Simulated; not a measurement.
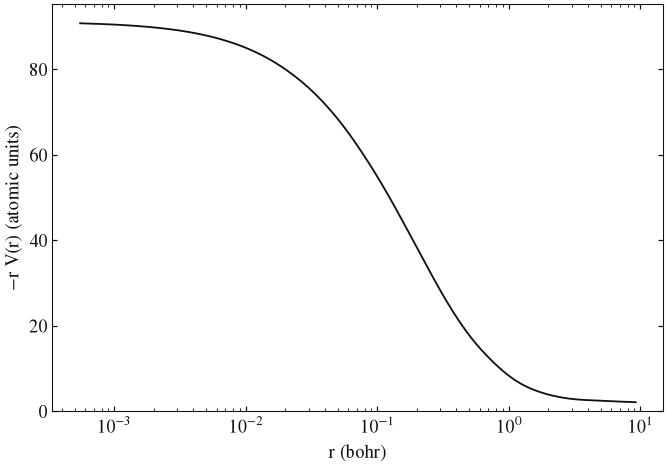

Pa²⁺ (Z = 91, 89 electrons); electrons: [Rn] 5f2 6d1. The calculation used the in-house radial solver at this level: scalar-relativistic Kohn-Sham, PBE, spin-unpolarised, spherical densities, finite nucleus.

The plot shows the screened charge −r V(r) of the Kohn-Sham potential.

Q: Describe it and give its main numbers.

Answer: Close to the nucleus it reaches 90.7, near the nuclear charge 91; inside the finite nucleus, left of the plot, it would fall to zero. It falls through 46.5, midway between the nuclear and the ionic charge, at r = 0.14 bohr, and stands at 2.07 at the end of the plot (r = 9.2 bohr); the net charge is +2. The exact potential would level off one unit above the net charge.

Run time: the run behind this needed 0.24 s (wall time) on one thread of Arm Neoverse N1. The host was shared with other jobs, which can slow a run.
